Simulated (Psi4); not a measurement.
# triplet C2HF3: levels of theory compared

We compute a comparison of 4 runs (U-wB97X/def2-SVPD, UBHLYP/def2-SVPD, UCAM-B3LYP/def2-SVPD, UM06-2X/def2-SVPD) of triplet C2HF3. 

The calculation is run with Psi4 1.11.

### Step 1. The system as given

C2HF3 has 6 atoms, charge 0, and is taken as a triplet. SMILES of the parent species: `FC=C(F)F`. The shape is that of a PBE0-D4/def2-TZVP optimisation. That shape belongs to the parent species and isn't relaxed for this state.

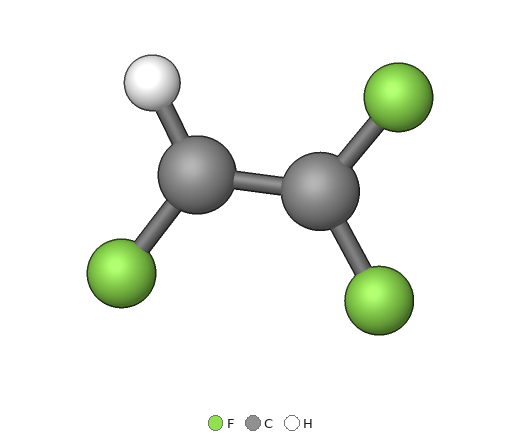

Viewed from a chosen angle; fluorine green, carbon grey, hydrogen white.

### Step 2. A single-point energy at U-wB97X/def2-SVPD (run 1)

c2hf3.dat

```
memory 1600 MB

molecule geom {
  0 3
  F
  C 1 r2
  C 2 r3 1 a3
  F 3 r4 2 a4 1 d4
  F 3 r5 4 a5 2 d5
  H 2 r6 3 a6 4 d6

  r2 = 1.332299
  r3 = 1.320226
  a3 = 120.77303
  r4 = 1.307647
  a4 = 125.15623
  d4 = -0.00329
  r5 = 1.312476
  a5 = 111.93406
  d5 = 179.99605
  r6 = 1.079582
  a6 = 122.82721
  d6 = -179.99264
  symmetry c1
}

set {
  basis def2-SVPD
  reference uks
  puream true
  e_convergence 1e-09
  d_convergence 1e-08
  scf_type pk
  dft_radial_points 99
  dft_spherical_points 590
  maxiter 200
}

e, wfn = energy('wb97x', return_wfn=True)
oeprop(wfn, 'MAYER_INDICES', 'QUADRUPOLE', 'WIBERG_LOWDIN_INDICES', title='WB97X')
print_variables()
```

On the command line:

```
$ psi4 c2hf3.dat c2hf3.out -n 1
```

c2hf3.out:

```text
[...]
  Running in c1 symmetry.
[...]
  Nuclear repulsion =  173.973909180387977
[...]
  Multiplicity = 3
[...]
  Nalpha       = 21
  Nbeta        = 19
[...]
    Number of basis functions: 117
[...]
   @UKS iter   1:  -375.71719800438774   -1.25509e-01   2.90357e-03 ADIIS/DIIS
[...]
   @UKS iter  14:  -375.76823850383278   -5.00222e-12   5.41961e-09 DIIS
[...]
   @S^2 Observed:                2.007455572E+00
[...]
  @UKS Final Energy:  -375.76823850383278
   => Energetics <=
    Nuclear Repulsion Energy =            173.9739091803879774
    One-Electron Energy =                -864.8841868525014434
    Two-Electron Energy =                 345.7713181816955625
    DFT Exchange-Correlation Energy =     -30.6292790134148447
    Empirical Dispersion Energy =           0.0000000000000000
    VV10 Nonlocal Energy =                  0.0000000000000000
    Total Energy =                       -375.7682385038327766
[...]
 Multipole Moments:
 ------------------------------------------------------------------------------------
     Multipole            Electronic (a.u.)      Nuclear  (a.u.)        Total (a.u.)
 ------------------------------------------------------------------------------------
 L = 1.  Multiply by 2.5417464519 to convert [e a0] to [Debye]
 Dipole X            :         -0.0001376            0.0002034            0.0000658
 Dipole Y            :         -1.9314452            2.3877713            0.4563261
 Dipole Z            :         -0.0770207            0.2459146            0.1688939
 Magnitude           :                                                    0.4865786
 L = 2.  Multiply by 1.3450342976 to convert [e a0^2] to [Debye ang]
 Quadrupole XX       :        -19.2651802            0.0000002          -19.2651800
 Quadrupole XY       :         -0.0037793            0.0040692            0.0002898
[...]
```

It took 53 s on 1 thread of Intel Xeon Platinum 8259CL at 2.50GHz (Skylake/Cascade Lake), shared host; peak memory 0.88 GiB.

### Step 3. Energy and forces at UBHLYP/def2-SVPD (run 2)

c2hf3.xyz

```xyz
6
C2HF3
F     -0.886000    -0.775600     1.311900
C     -0.353300     0.181600     0.553600
C      0.342700    -0.121300    -0.526600
F      0.577800    -1.334100    -0.955300
F      0.885500     0.787000    -1.303100
H     -0.524600     1.198400     0.873400
```

run.py

```python
import psi4

psi4.set_memory('1600 MB')
psi4.set_num_threads(1)
psi4.set_output_file('output.dat', False)

with open('c2hf3.xyz') as f:
    atoms = ''.join(f.readlines()[2:])
m = psi4.geometry('0 3\n' + atoms + 'symmetry c1')

options = {'basis': 'def2-SVPD', 'reference': 'uks', 'puream': True, 'e_convergence': 1e-09, 'd_convergence': 1e-08, 'scf_type': 'pk', 'dft_radial_points': 99, 'dft_spherical_points': 590, 'maxiter': 200}
psi4.set_options(options)

E, wfn = psi4.gradient('bhhlyp', return_wfn=True)
print('gradient / Eh bohr^-1')
print(E.np.round(6))
print(f'energy = {wfn.energy():.10f} Eh')
```

On the command line:

```
$ python run.py
```

output.dat:

```text
[...]
  Running in c1 symmetry.
[...]
  Nuclear repulsion =  173.973934715587177
[...]
  Multiplicity = 3
[...]
  Nalpha       = 21
  Nbeta        = 19
[...]
    Number of basis functions: 117
[...]
   @UKS iter   1:  -375.64931977116606   -8.45931e-02   2.89018e-03 DIIS/ADIIS
[...]
   @UKS iter  14:  -375.69851166641450   -1.36424e-12   2.95779e-09 DIIS
[...]
   @S^2 Observed:                2.009594369E+00
[...]
  @UKS Final Energy:  -375.69851166641450
   => Energetics <=
    Nuclear Repulsion Energy =            173.9739347155871769
    One-Electron Energy =                -865.0622079424895219
    Two-Electron Energy =                 337.4016112575097281
    DFT Exchange-Correlation Energy =     -22.0118496970218551
    Empirical Dispersion Energy =           0.0000000000000000
    VV10 Nonlocal Energy =                  0.0000000000000000
    Total Energy =                       -375.6985116664145039
[...]
  -Total Gradient:
     Atom            X                  Y                   Z
    ------   -----------------  -----------------  -----------------
       1       -0.009651938243    -0.004199851264     0.014500127446
       2        0.120546619372    -0.063814448666    -0.187777227493
       3       -0.119585322958     0.064876302838     0.186376985784
       4        0.003059110959     0.007914864994    -0.004223586559
       5        0.004832966289    -0.007822201718    -0.007843240482
       6        0.000795848927     0.003044503379    -0.001028968512
[...]
```

The script printed:

```text
gradient / Eh bohr^-1
[[-0.009652 -0.0042    0.0145  ]
 [ 0.120547 -0.063814 -0.187777]
 [-0.119585  0.064876  0.186377]
 [ 0.003059  0.007915 -0.004224]
 [ 0.004833 -0.007822 -0.007843]
 [ 0.000796  0.003045 -0.001029]]
energy = -375.6985116664 Eh
```

Run time: 54 s. Hardware: 1 thread of Intel Xeon Platinum 8259CL at 2.50GHz (Skylake/Cascade Lake), shared host; peak memory 0.7 GiB.

Run 3 isn't shown in full; the table further down has it.

### Step 4. Energy and forces at UM06-2X/def2-SVPD (run 4)

calc.dat

```
memory 1.6 GB

molecule molecule1 {
  0 3
  F     -0.886000    -0.775600     1.311900
  C     -0.353300     0.181600     0.553600
  C      0.342700    -0.121300    -0.526600
  F      0.577800    -1.334100    -0.955300
  F      0.885500     0.787000    -1.303100
  H     -0.524600     1.198400     0.873400
  symmetry c1
  no_reorient
  no_com
}

set basis def2-SVPD
set reference uks
set puream true
set e_convergence 1e-09
set d_convergence 1e-08
set scf_type pk
set dft_radial_points 99
set dft_spherical_points 590
set maxiter 200

gradient("m06-2x")
```

On the command line:

```
$ psi4 -n 1 calc.dat calc.out
```

calc.out:

```text
[...]
  Running in c1 symmetry.
[...]
  Nuclear repulsion =  173.973934715587177
[...]
  Multiplicity = 3
[...]
  Nalpha       = 21
  Nbeta        = 19
[...]
    Number of basis functions: 117
[...]
   @UKS iter   1:  -375.66891065972237   -2.71802e-02   2.72513e-03 ADIIS/DIIS
[...]
   @UKS iter  14:  -375.71553662800392   -3.86535e-12   3.24637e-09 DIIS
[...]
   @S^2 Observed:                2.008330582E+00
[...]
  @UKS Final Energy:  -375.71553662800392
   => Energetics <=
    Nuclear Repulsion Energy =            173.9739347155871769
    One-Electron Energy =                -864.8740204874789015
    Two-Electron Energy =                 335.5623105228851841
    DFT Exchange-Correlation Energy =     -20.3777613789973273
    Empirical Dispersion Energy =           0.0000000000000000
    VV10 Nonlocal Energy =                  0.0000000000000000
    Total Energy =                       -375.7155366280039175
[...]
  -Total Gradient:
     Atom            X                  Y                   Z
    ------   -----------------  -----------------  -----------------
       1       -0.007393765695     0.000243198210     0.011306998755
       2        0.118698567048    -0.062577159454    -0.184885474740
       3       -0.116753571642     0.062617104146     0.181923591141
       4        0.002128347851     0.014836213295    -0.002403765706
       5        0.002001656318    -0.012850730575    -0.003810344216
       6        0.001298371638    -0.002192114262    -0.002095556134
[...]
```

It took 1.7 min on 1 thread of Intel Xeon Platinum 8259CL at 2.50GHz (Skylake/Cascade Lake), shared host; peak memory 0.69 GiB.

### Step 5. All runs side by side

```
run                 level      task  energy (Eh)  dipole moment (D)  HOMO energy (eV)  LUMO energy (eV)  wall time
  1     U-wB97X/def2-SVPD    energy  -375.768239               1.24             -5.52             -1.93       53 s
  2      UBHLYP/def2-SVPD  gradient  -375.698512               1.36             -4.64             -3.02       54 s
  3  UCAM-B3LYP/def2-SVPD  gradient  -375.754018               1.24             -4.65             -3.06       73 s
  4     UM06-2X/def2-SVPD  gradient  -375.715537               1.30             -4.39             -3.17    1.7 min
```

### Step 6. Outcome

```
                                 quantity          value
                      run 4: total energy  -375.71554 Eh
                     run 4: dipole moment         1.30 D
run 4: HOMO energy (highest over α and β)       -4.39 eV
 run 4: LUMO energy (lowest over α and β)       -3.17 eV
                              run 4: ⟨S²⟩          2.008
          run 4: largest force on an atom    11.747 eV/Å
```

What this shows: The dipole moment (its size) runs from 1.24 D (U-wB97X/def2-SVPD) to 1.36 D (UBHLYP/def2-SVPD). Totals of different functionals can't be ranked against each other. All runs together took 4.7 min, the longest 1.7 min.
